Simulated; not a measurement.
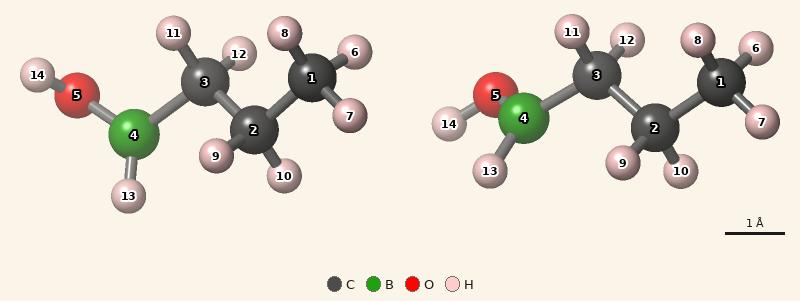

Two geometries of C3H9BO, drawn at one scale. One is the start of a relaxation, the other its converged end. Style: ball-and-stick. Shown at a tilt.

Computed with RKS PBE/def2-SVP. (no spin polarisation; force threshold 0.015 eV/Å; at most 40 steps)

Question: Which of the two is the end point?

Answer: The right one is the relaxed one. The run was meant to prepare an end point of a later path (torsion) calculation, from a guessed geometry; whether the relaxed structure still is that end point isn't judged here. The energy falls by 31.3 kcal/mol in 16 accepted moves (17 points after the start). Largest force component: 4.5 eV/Å at the start, 0.0091 eV/Å at the end. The line search rejected the trial step at point 9 of the run, counted from 0. The largest move after the best rigid fit is that of H14, 1.30 Å. Largest moves by element: H 1.30 Å, B 0.43 Å, O 0.34 Å, C 0.25 Å. Near-neighbour distances that change, for instance: B4–H13 1.109 → 1.229 Å, C3–B4 1.673 → 1.573 Å, B4–O5 1.445 → 1.365 Å, C1–H7 1.162 → 1.110 Å. Among the angles between lasting bonds that change: B4–O5–H14 105.9° → 112.2°, H9–C2–H10 110.7° → 105.2°, C3–B4–H13 116.2° → 121.6°. Among other motions, groups turn about B4–O5 by about 90°, C3–B4 by about 40°. The run took 43 s on 2 threads of Arm Neoverse V1 (shared host), peak memory 0.14 GiB.
